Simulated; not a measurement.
# CsB3H2: a trial structure relaxed

The task: take a trial cell of CsB3H2 to zero force and stress.

Computed with an electronic-structure code (DFT PBE, scalar-relativistic, plane waves, PAW, unless a step's input says otherwise).

## (1) The system as given

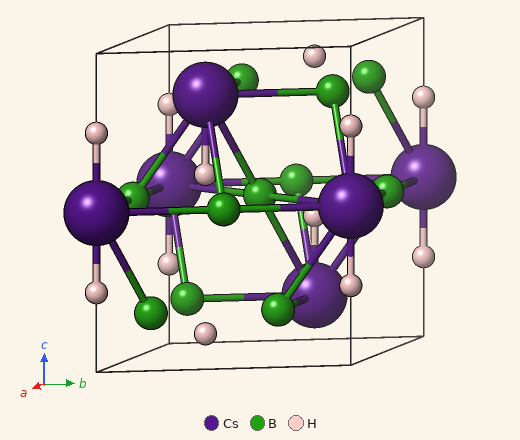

The starting structure, seen slightly off an axis (caesium purple, boron green, hydrogen pink). Atoms on the faces are drawn again on the opposite ones. The cell drawn here is the conventional one.

Structure file:

```xyz
6
Lattice="3.3858 1.9548 2.7645 -3.3858 1.9548 2.7645 0.0000 -3.9096 2.7645" Properties=species:S:1:pos:R:3 pbc="T T T"
Cs    0.0000    0.0000    4.1467
B    -1.6929    0.9774    1.3822
B     1.6929    0.9774    1.3822
B     0.0000   -1.9548    1.3822
H     0.0000    0.0000    6.2201
H     0.0000    0.0000    2.0734
```

The cell is invented: ordered mixture on the cation sites of cuprite (R-3m, No. 166). Its size is a rough estimate.

## (2) Probe: one point on a coarse mesh

input.yaml

```yaml
crystal:
  lattice:
    - [3.3858072, 1.9547967, 2.7645]
    - [-3.3858072, 1.9547967, 2.7645]
    - [0.0, -3.90959339, 2.7645]
  atoms:
    - { symbol: Cs, position: [0.5, 0.5, 0.5] }
    - { symbol: B, position: [0.0, 0.5, 0.0] }
    - { symbol: B, position: [0.5, 0.0, 0.0] }
    - { symbol: B, position: [0.0, 0.0, 0.5] }
    - { symbol: H, position: [0.75, 0.75, 0.75] }
    - { symbol: H, position: [0.25, 0.25, 0.25] }
basis:
  ecutwfc: 420
kpoints:
  mp_grid: { grid: [4, 4, 4] }
hamiltonian:
  xc: pbe
scf:
  occupations: { method: gaussian, width: 0.1 }
  lower_state_search: "off"
output:
  forces: true
  stress: true
  eigenvalues: true
```

On the command line:

```console
$ dft run input.yaml --threads 1 --pin off --max-ram 2048MiB --backend cpu --events-out ev --progress --plain --runs-dir out
```

Output, shortened:

```text
[...]
SCF converged after 7 iterations
Free energy (F): -6155.227996 eV
[...]
E sigma→0 (E₀):  -6155.218246 eV
Entropy (-TS):   -0.019499 eV (-3.250 meV/atom)
Fermi energy:    3.337104 eV
[...]
--- Forces (eV/Å), atoms counted from 1 ---
  atom   1  Cs     0.00000000     0.00000000     0.00000000
  atom   2  B      0.00000000     0.00000000    -0.00000000
  atom   3  B      0.00000000    -0.00000000     0.00000000
  atom   4  B     -0.00000000     0.00000000    -0.00000000
  atom   5  H     -0.00000000     0.00000000     2.56491990
  atom   6  H      0.00000000    -0.00000000    -2.56491990
[...]
--- Stress (GPa, compression-positive) ---
       -7.950436      -0.000000      -0.000000
       -0.000000      -7.950436       0.000000
       -0.000000       0.000000       5.202548
  P = ⅓ Tr σ = -3.5661 GPa (-35.661 kbar)
--- Band table (eV; the first three rows and the last of 13) ---
  k-point 0: bands = ["-17.8391", "-5.9358", "-4.6654", "-4.6654", "-4.2535", "-0.7735", "-0.7735", "0.8153", "2.9143", "3.1659", "3.1659", "4.6455", "4.6455", "4.9296", "6.5230", "6.5230"]
[...]
```

Run time: 1 s. Hardware: 1 thread of Intel Xeon 6975P-C (Granite Rapids), shared host; peak memory 0.37 GiB.

The probe gives pressure -3.6 GPa, largest force 2.56 eV/Å, gap on this mesh none (metal). A guess like this is first relaxed loosely on the coarse mesh.

## (3) Rough relaxation on the coarse mesh

input.yaml: that of step 2 with these lines changed.

```diff
@@ -25 +25,6 @@
   eigenvalues: true
+relax:
+  adjacent_minimum: "off"
+  f_tol: 0.04
+  max_steps: 70
+  cell: { stress_tol: 0.4 }
```

On the command line:

```console
$ dft run input.yaml --threads 1 --pin off --max-ram 2048MiB --backend cpu --events-out ev --progress --plain --runs-dir out
```

Output:

```text
Warning: RAYON_NUM_THREADS=1 ignored (pool sized by the plan → 1); use --threads N
Engine: dft, x86_64-unknown-linux-gnu
Pseudopotentials: kind: paw
Pseudopotential: Cs, paw, valence charge 9, recommended cutoff 420 eV (normal), Cs.paw
Pseudopotential: B, paw, valence charge 3, recommended cutoff 420 eV (normal), B.paw
Pseudopotential: H, paw, valence charge 1, recommended cutoff 420 eV (normal), H.paw
Functional definition: PBE
  parameter kappa = 0.804
  parameter beta = 0.06672455060314922
  exchange = pbe_x(kappa = kappa, mu = beta*pi^2/3)
  correlation = pbe_c(beta = beta)
Crystal: 6 atoms, lattice volume = 109.782 Å³
Basis set: ecut = 420 eV, 2109 PW (Γ), exchange–correlation on 72×72×72 points (8 copies of the dense FFT grid, shifted against one another)
Bands: 16, of which v1, the nominal top of the filled ones, is band 10 counted from 1 (9 counted from 0)
Symmetry: 12 space group operations
Space group: R-3m (ITA 166), of the structure as read, at distance tolerance 4.8e-5 Å
k-points: 13 of 64
Non-local potential: Cs, projectors of the file, l = 0: 3, l = 1: 2, l = 2: 2, l = 3: 2
Non-local potential: B, projectors of the file, l = 0: 2, l = 1: 2, l = 2: 1
Non-local potential: H, projectors of the file, l = 0: 2, l = 1: 1
PAW form: soft (Blöchl's): semilocal exchange-correlation on the pseudo side does not see the compensation charge
PAW one-centre angular grid: Cs, 194 points (default); XC on 64 Gauss nodes
PAW one-centre angular grid: B, 110 points (default); XC on 64 Gauss nodes
PAW one-centre angular grid: H, 110 points (default); XC on 64 Gauss nodes
Initial density: superposition of atomic densities (neutral atoms: chi_scale 0, normalization atom), corrected by the library's trained network
Initial wavefunctions: pseudopotential atomic-orbital guess
Functional: x = pbe(κ = 0.804, μ = 0.2195149727645171), c = pbe(β = 0.06672455060314922)
SCF iter   1: F=—  HF=-6155.235071 eV  |F-HF|=—  |Δ(HF+E_count)|=         —  Δρ=4.40e-3  dr2=3.58e-2  ethr=1.77e-3  ⟨swp⟩=6.5  Hψ=1157  notcnv=0
preconditioner: auto → Kerker (q_TF=auto, 2.054 Å⁻¹)  [metal: Δε(μ)=0.083 eV  Ē_g=6.588 eV  σ=0.100 eV  W_gap=0.44  n_scr=18 (ndim 8)  ℏωp=15.0 eV  f_vac=0.000  D(μ)=3.51/eV (n_scr^D=26)]
SCF iter   2: F=—  HF=-6155.230055 eV  |F-HF|=—  |Δ(HF+E_count)|=   5.02e-3  Δρ=2.23e-3  dr2=1.10e-2  ethr=1.79e-4  ⟨swp⟩=1.0  Hψ=312  notcnv=0
SCF iter   3: F=—  HF=-6155.228075 eV  |F-HF|=—  |Δ(HF+E_count)|=   1.98e-3  Δρ=4.34e-4  dr2=6.00e-4  ethr=5.51e-5  ⟨swp⟩=2.2  Hψ=281  notcnv=0  defer=2
SCF iter   4: F=—  HF=-6155.227959 eV  |F-HF|=—  |Δ(HF+E_count)|=   1.16e-4  Δρ=1.44e-4  dr2=2.15e-5  ethr=3.00e-6  ⟨swp⟩=2.3  Hψ=314  notcnv=0  defer=2
SCF iter   5: F=—  HF=-6155.227995 eV  |F-HF|=—  |Δ(HF+E_count)|=   3.59e-5  Δρ=2.31e-5  dr2=1.03e-6  ethr=1.08e-7  ⟨swp⟩=2.3  Hψ=322  notcnv=0  defer=2
SCF iter   6: F=—  HF=-6155.227996 eV  |F-HF|=—  |Δ(HF+E_count)|=   9.87e-7  Δρ=7.79e-6  dr2=1.38e-7  ethr=5.00e-10  ⟨swp⟩=7.8  Hψ=1021  notcnv=0
SCF iter   7: F=-6155.227996 eV  HF=-6155.227996 eV  |F-HF|=3.63e-9  |Δ(HF+E_count)|=   1.27e-7  Δρ=1.60e-6  dr2=3.79e-9  ethr=5.00e-10  ⟨swp⟩=4.2  Hψ=665  notcnv=0
SCF 1 converged in 7 iterations: F = -6155.227996 eV  dr2 = 3.79e-9
relax step   1: F+E_penalty+E_count = -6155.22799576 eV  Δ(F+E_penalty+E_count) = +0.000e0 eV  max|allowed force component| = 2.565e0 eV/Å  Δτ_max = 0.0000 Å  P = -3.566 GPa  Ω = 109.782 Å³  (7 SCF iters, dr2 threshold 1.00e-7 eV, accepted)
Crystal: 6 atoms, lattice volume = 106.894 Å³
Basis set: ecut = 420 eV, 2067 PW (Γ), exchange–correlation on 72×72×72 points (8 copies of the dense FFT grid, shifted against one another)
Initial density: handed on by an earlier stage of this run
Initial wavefunctions: those handed on with the density
iter 1 solved again at ethr=1.59e-4 eV; its pass at ethr=3.10e-3 eV (dr2=3.17e-2 eV) is discarded
SCF iter   1: F=—  HF=-6156.319203 eV  |F-HF|=—  |Δ(HF+E_count)|=         —  Δρ=5.53e-3  dr2=3.02e-2  ethr=1.59e-4  ⟨swp⟩=1.1  Hψ=1503  notcnv=0
preconditioner: auto → Kerker (q_TF=auto, 2.063 Å⁻¹)  [metal: Δε(μ)=0.058 eV  Ē_g=6.693 eV  σ=0.100 eV  W_gap=0.32  n_scr=18 (ndim 8)  ℏωp=15.2 eV  f_vac=0.000  D(μ)=3.89/eV (n_scr^D=26)]
SCF iter   2: F=—  HF=-6156.315594 eV  |F-HF|=—  |Δ(HF+E_count)|=   3.61e-3  Δρ=3.16e-3  dr2=9.89e-3  ethr=1.51e-4  ⟨swp⟩=1.0  Hψ=208  notcnv=0
SCF iter   3: F=—  HF=-6156.314158 eV  |F-HF|=—  |Δ(HF+E_count)|=   1.44e-3  Δρ=3.26e-4  dr2=1.08e-4  ethr=4.95e-5  ⟨swp⟩=2.8  Hψ=335  notcnv=0
SCF iter   4: F=—  HF=-6156.314207 eV  |F-HF|=—  |Δ(HF+E_count)|=   4.95e-5  Δρ=8.00e-5  dr2=5.99e-6  ethr=5.41e-7  ⟨swp⟩=2.1  Hψ=329  notcnv=0
iter 5 did not close the SCF: its close was put off for the readings that it lacked (scf_convergence_deferred on its scf_iter line)
SCF iter   5: F=-6156.314210 eV  HF=-6156.314210 eV  |F-HF|=4.69e-8  |Δ(HF+E_count)|=   3.11e-6  Δρ=1.41e-5  dr2=4.22e-7  ethr=3.00e-8  ⟨swp⟩=2.0  Hψ=318  notcnv=0
SCF iter   6: F=-6156.314211 eV  HF=-6156.314211 eV  |F-HF|=1.59e-8  |Δ(HF+E_count)|=   1.51e-7  Δρ=3.72e-6  dr2=2.83e-8  ethr=2.11e-9  ⟨swp⟩=2.4  Hψ=704  notcnv=0
SCF 2 converged in 6 iterations: F = -6156.314211 eV  dr2 = 2.83e-8
relax step   2: F+E_penalty+E_count = -6156.31421057 eV  Δ(F+E_penalty+E_count) = -1.086e0 eV  max|allowed force component| = 1.769e0 eV/Å  Δτ_max = 0.1977 Å  P = -4.672 GPa  Ω = 106.894 Å³  energy of the carried Pulay correction = +1.198e-3 eV  (6 SCF iters, dr2 threshold 6.00e-7 eV, accepted)
Crystal: 6 atoms, lattice volume = 98.631 Å³
Basis set: ecut = 420 eV, 1935 PW (Γ), exchange–correlation on 72×72×72 points (8 copies of the dense FFT grid, shifted against one another)
iter 1 solved again at ethr=1.40e-4 eV; its pass at ethr=3.10e-3 eV (dr2=2.80e-2 eV) is discarded
SCF iter   1: F=—  HF=-6157.284929 eV  |F-HF|=—  |Δ(HF+E_count)|=         —  Δρ=5.12e-3  dr2=2.83e-2  ethr=1.40e-4  ⟨swp⟩=1.8  Hψ=1546  notcnv=0
preconditioner: auto → Kerker (q_TF=auto, 2.091 Å⁻¹)  [metal: Δε(μ)=0.050 eV  Ē_g=6.892 eV  σ=0.100 eV  W_gap=0.28  n_scr=18 (ndim 8)  ℏωp=15.9 eV  f_vac=0.000  D(μ)=3.04/eV (n_scr^D=20)]
SCF iter   2: F=—  HF=-6157.281529 eV  |F-HF|=—  |Δ(HF+E_count)|=   3.40e-3  Δρ=2.94e-3  dr2=1.05e-2  ethr=1.40e-4  ⟨swp⟩=1.0  Hψ=208  notcnv=0
SCF iter   3: F=—  HF=-6157.279558 eV  |F-HF|=—  |Δ(HF+E_count)|=   1.97e-3  Δρ=3.53e-4  dr2=2.18e-4  ethr=5.25e-5  ⟨swp⟩=2.3  Hψ=293  notcnv=0
SCF iter   4: F=—  HF=-6157.279562 eV  |F-HF|=—  |Δ(HF+E_count)|=   4.14e-6  Δρ=1.17e-4  dr2=1.82e-5  ethr=1.09e-6  ⟨swp⟩=2.5  Hψ=340  notcnv=0
SCF iter   5: F=—  HF=-6157.279564 eV  |F-HF|=—  |Δ(HF+E_count)|=   1.77e-6  Δρ=2.03e-5  dr2=6.21e-7  ethr=9.08e-8  ⟨swp⟩=2.2  Hψ=339  notcnv=0
SCF iter   6: F=-6157.279564 eV  HF=-6157.279564 eV  |F-HF|=3.29e-8  |Δ(HF+E_count)|=   4.54e-7  Δρ=4.82e-6  dr2=2.99e-8  ethr=3.00e-9  ⟨swp⟩=5.4  Hψ=985  notcnv=0
SCF 3 converged in 6 iterations: F = -6157.279564 eV  dr2 = 2.99e-8
relax step   3: F+E_penalty+E_count = -6157.27956410 eV  Δ(F+E_penalty+E_count) = -9.654e-1 eV  max|allowed force component| = 9.950e-1 eV/Å  Δτ_max = 0.1949 Å  P = -5.017 GPa  Ω = 98.631 Å³  energy of the carried Pulay correction = +4.810e-3 eV  (6 SCF iters, dr2 threshold 6.00e-7 eV, accepted)
[... 12 lines left out ...]
relax step   4: F+E_penalty+E_count = -6157.91121487 eV  Δ(F+E_penalty+E_count) = -6.317e-1 eV  max|allowed force component| = 4.556e-1 eV/Å  Δτ_max = 0.1288 Å  P = -3.548 GPa  Ω = 88.968 Å³  energy of the carried Pulay correction = +9.416e-3 eV  (6 SCF iters, dr2 threshold 6.00e-7 eV, accepted)
[... 12 lines left out ...]
relax step   5: F+E_penalty+E_count = -6158.13651138 eV  Δ(F+E_penalty+E_count) = -2.253e-1 eV  max|allowed force component| = 1.045e-1 eV/Å  Δτ_max = 0.0893 Å  P = +0.153 GPa  Ω = 79.605 Å³  energy of the carried Pulay correction = +1.433e-2 eV  (6 SCF iters, dr2 threshold 6.00e-7 eV, accepted)
[... 13 lines left out ...]
relax step   6: F+E_penalty+E_count = -6158.13986150 eV  Δ(F+E_penalty+E_count) = -3.350e-3 eV  max|allowed force component| = 5.358e-2 eV/Å  Δτ_max = 0.0211 Å  P = +0.136 GPa  Ω = 79.638 Å³  energy of the carried Pulay correction = +1.431e-2 eV  (6 SCF iters, dr2 threshold 6.00e-7 eV, accepted)
[... 12 lines left out ...]
relax step   7: F+E_penalty+E_count = -6158.14086184 eV  Δ(F+E_penalty+E_count) = -1.000e-3 eV  max|allowed force component| = 5.559e-3 eV/Å  Δτ_max = 0.0189 Å  P = -0.033 GPa  Ω = 80.088 Å³  energy of the carried Pulay correction = +1.406e-2 eV  (6 SCF iters, dr2 threshold 1.79e-7 eV, accepted)
Basis set: ecut = 420 eV, 1551 PW (Γ), exchange–correlation on 60×60×60 points (8 copies of the dense FFT grid, shifted against one another)
Initial wavefunctions: pseudopotential atomic-orbital guess (no wavefunctions were taken with the density)
iter 1 solved again at ethr=5.00e-7 eV; its pass at ethr=3.10e-3 eV (dr2=1.00e-4 eV) is discarded
SCF iter   1: F=—  HF=-6158.135507 eV  |F-HF|=—  |Δ(HF+E_count)|=         —  Δρ=2.75e-4  dr2=5.95e-6  ethr=5.00e-7  ⟨swp⟩=2.8  Hψ=1734  notcnv=0
preconditioner: auto → Kerker (q_TF=auto, 2.165 Å⁻¹)  [metal: Δε(μ)=0.027 eV  Ē_g=7.608 eV  σ=0.100 eV  W_gap=0.15  n_scr=12 (ndim 8)  ℏωp=17.6 eV  f_vac=0.000  D(μ)=3.62/eV (n_scr^D=26)]
SCF iter   2: F=—  HF=-6158.135544 eV  |F-HF|=—  |Δ(HF+E_count)|=   3.68e-5  Δρ=1.46e-4  dr2=1.67e-6  ethr=2.97e-8  ⟨swp⟩=2.5  Hψ=312  notcnv=0
SCF iter   3: F=—  HF=-6158.135561 eV  |F-HF|=—  |Δ(HF+E_count)|=   1.71e-5  Δρ=2.80e-6  dr2=4.61e-9  ethr=8.33e-9  ⟨swp⟩=2.0  Hψ=325  notcnv=0
iter 4 did not close the SCF: its close was put off for the readings that it lacked (scf_convergence_deferred on its scf_iter line)
SCF iter   4: F=-6158.135561 eV  HF=-6158.135561 eV  |F-HF|=3.27e-11  |Δ(HF+E_count)|=   2.41e-9  Δρ=4.10e-7  dr2=1.08e-10  ethr=2.30e-11  ⟨swp⟩=2.4  Hψ=329  notcnv=0
iter 5 did not close the SCF: its close was put off for the readings that it lacked (scf_convergence_deferred on its scf_iter line)
SCF iter   5: F=-6158.135561 eV  HF=-6158.135561 eV  |F-HF|=2.73e-12  |Δ(HF+E_count)|=  5.46e-12  Δρ=9.53e-8  dr2=8.18e-12  ethr=1.00e-12  ⟨swp⟩=1.1  Hψ=219  notcnv=0
SCF iter   6: F=-6158.135561 eV  HF=-6158.135561 eV  |F-HF|=0.00e0  |Δ(HF+E_count)|=  9.09e-13  Δρ=2.10e-8  dr2=3.29e-13  ethr=1.00e-12  ⟨swp⟩=1.6  Hψ=490  notcnv=0
SCF 8 converged in 6 iterations: F = -6158.135561 eV  dr2 = 3.29e-13
relax step   8: F+E_penalty+E_count = -6158.13556058 eV  Δ(F+E_penalty+E_count) = +5.301e-3 eV  max|allowed force component| = 5.703e-3 eV/Å  Δτ_max = 0.0000 Å  P = -0.086 GPa  Ω = 80.088 Å³  stress off target by 1.61e-1 GPa  SCF on the basis re-selected at this cell (its energy is not comparable with the rows above)  (6 SCF iters)
basis re-selected at this cell: Δ(F+E_penalty+E_count) = +5.301e-3 eV, ΔP = -0.052 GPa vs the last step (what re-selecting the basis moved, of the pressure what is left beyond the Pulay correction that the steps carried, after the strain that the cell walked since its last selection, with what the two solves' SCF thresholds leave and, on support functions, any second-order correction that the steps lacked; it is no measure of the basis error at this ecutwfc). The dense FFT grid was sized anew with the basis: this SCF ran on 30×30×30 points, the steps before it on 36×36×36, so part of this shift can come from that change (see relax.cell in the input reference). This SCF's stress stands 1.61e-1 GPa from its target on what of the cell is left free (relax.cell.stress_tol is 4.00e-1 GPa) and its largest allowed force component is 5.70e-3 eV/Å (relax.f_tol is 4.00e-2 eV/Å): within both
SCF converged after 6 iterations
Free energy (F): -6158.135561 eV
Harris-Foulkes:  -6158.135561 eV  (|F-HF|=0.00e0)
Internal energy: -6158.117470 eV  (E = F + TS)
E sigma→0 (E₀):  -6158.126515 eV
Entropy (-TS):   -0.018091 eV (-3.015 meV/atom)
Fermi energy:    6.086923 eV
--- Per-component energies (eV) ---
  E_band       = -20.965746
  E_kinetic    = 279.658299
  E_local      = -238.405774  (includes V_loc(G=0)·N_el)
  E_nonlocal   = 79.163220
  E_hartree    = 69.319568
  E_xc         = -278.350742
  E_vxc        = -250.896849  (∫ρ·V_xc dr)
  E_paw        = -5302.658360  (= ΣΔE_a)
  E_vpaw       = -29.121820  (= ΣTr[D̂ρ^β])
  E_aug_tail   = -0.001963  (compensation charges beyond the density's cutoff)
  E_ewald      = -766.841717
  E_smearing   = -0.018091  (= −TS)
  E_closure    = 0.000000  (closes the sum)
  Σ components = -6158.135561   (vs F -6158.135561, Δ=0.00e0)
--- Forces (eV/Å), atoms counted from 1 ---
  atom   1  Cs     0.00000000     0.00000000    -0.00000000
  atom   2  B     -0.00000000    -0.00000000    -0.00000000
  atom   3  B      0.00000000     0.00000000    -0.00000000
  atom   4  B     -0.00000000     0.00000000    -0.00000000
  atom   5  H     -0.00000000     0.00000000     0.00570271
  atom   6  H      0.00000000    -0.00000000    -0.00570271
  max |Σ_I F_I| component: 8.67e-19 eV/Å
--- Stress (GPa, compression-positive) ---
       -0.048290      -0.000000      -0.000000
       -0.000000      -0.048290      -0.000000
       -0.000000      -0.000000      -0.161058
  P = ⅓ Tr σ = -0.0859 GPa (-0.859 kbar)
--- Band table (eV; the first three rows and the last of 13) ---
  k-point 0: bands = ["-15.1854", "-3.5623", "-2.4398", "-2.4398", "-2.2795", "0.3163", "2.0279", "2.0279", "6.3842", "6.3842", "7.3464", "7.3464", "8.7044", "8.7506", "8.9932", "10.7812"]
  k-point 1: bands = ["-15.1480", "-4.2375", "-2.3826", "-2.1811", "-1.8720", "-0.1171", "2.3345", "2.9652", "5.3172", "5.9247", "6.5416", "6.7820", "8.1076", "8.1208", "9.2505", "10.2632"]
  k-point 2: bands = ["-15.1098", "-4.6999", "-2.3230", "-1.8426", "-1.7932", "-0.1484", "2.7291", "2.7647", "5.3789", "5.7100", "5.8878", "7.2750", "7.3512", "7.5695", "8.1982", "9.6501"]
  k-point 12: bands = ["-14.9889", "-3.0366", "-2.9446", "-2.9446", "-2.6470", "-0.5993", "0.9738", "0.9738", "5.3509", "7.0551", "7.0551", "9.4720", "9.4720", "9.7757", "10.4833", "10.4833"]
--- Relaxed structure (7 steps of the walk, 7 accepted, 1 SCFs on fresh bases) ---
  F+E_penalty+E_count = -6158.13556058 eV   max|allowed force component| = 5.703e-3 eV/Å   (the final SCF, on the basis selected at the relaxed cell)
  cell:  # Å, volume = 80.0884 Å³
    - [2.8700283609644432, 1.6570116484768305, 2.806767435715724]
    - [-2.8700283609644432, 1.6570116484768305, 2.806767435715724]
    - [-7.444978343619833e-35, -3.314023291877215, 2.806767438712671]
  atoms:
    - { symbol: Cs, position: [0.5, 0.5, 0.4999999999999999] }
    - { symbol: B, position: [0.0, 0.49999999999999994, 0.0] }
    - { symbol: B, position: [0.49999999999999994, 0.0, 0.0] }
    - { symbol: B, position: [0.0, 0.0, 0.49999999999999994] }
    - { symbol: H, position: [0.828463901448053, 0.828463901448053, 0.8284639014480528] }
    - { symbol: H, position: [0.17153609855194712, 0.17153609855194712, 0.1715360985519471] }
```

Run time: 7.7 s. Hardware: 1 thread of Intel Xeon 6975P-C (Granite Rapids), shared host; peak memory 0.41 GiB.

Relaxation path:

```
step  E - E(step 1) (eV/cell)  largest force component (eV/Å)  pressure (GPa)  volume (Å³)
   1                   0.0000                          2.5649           -3.57       109.78
   2                  -1.0862                          1.7688           -4.67       106.89
   3                  -2.0516                          0.9950           -5.02        98.63
   4                  -2.6832                          0.4556           -3.55        88.97
   5                  -2.9085                          0.1045            0.15        79.61
   6                  -2.9119                          0.0536            0.14        79.64
   7                  -2.9129                          0.0056           -0.03        80.09
   8                  -2.9076                          0.0057           -0.09        80.09
```

Step 1 is the start. Step 8 repeats the geometry before it on a plane-wave basis chosen anew for that cell, so its energy need not be comparable with the rows above.

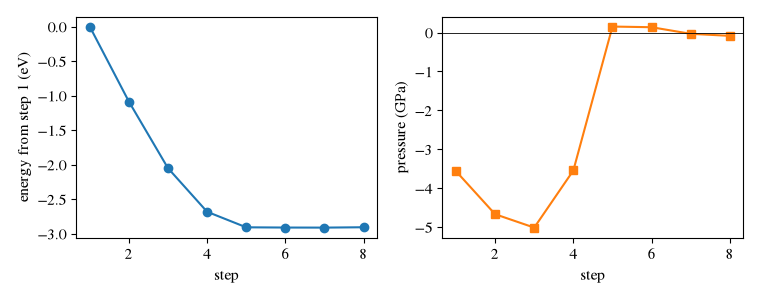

Energy and pressure along the relaxation.

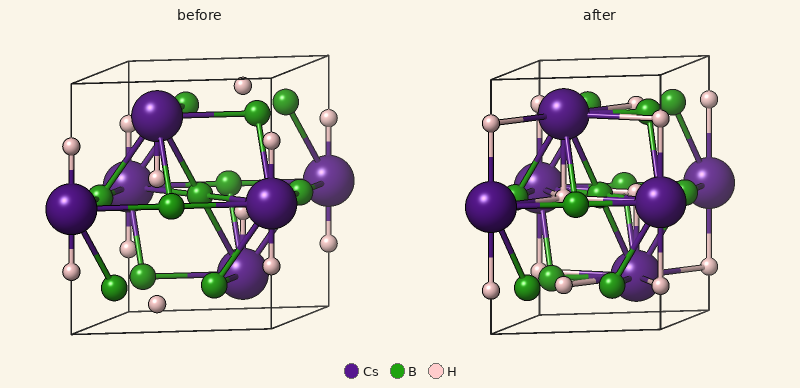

Before and after, at one scale.

Lengths and angles in the start's conventional setting:

|  | before | after | change |
| --- | --- | --- | --- |
| a (Å) | 6.772 | 5.740 | -15.2 % |
| b (Å) | 6.772 | 5.740 | -15.2 % |
| c (Å) | 8.293 | 8.420 | +1.5 % |
| volume (Å³/atom) | 18.30 | 13.35 | -27.0 % |
| shortest distance (Å) | 2.073 | 1.658 | -20.1 % |
| space group (0.01 Å) | R-3m | R-3m | same |

Forces and stress were held to the start's 12 operations: a distortion of lower symmetry was not tested.

(Part 1 of 2 ends here.)
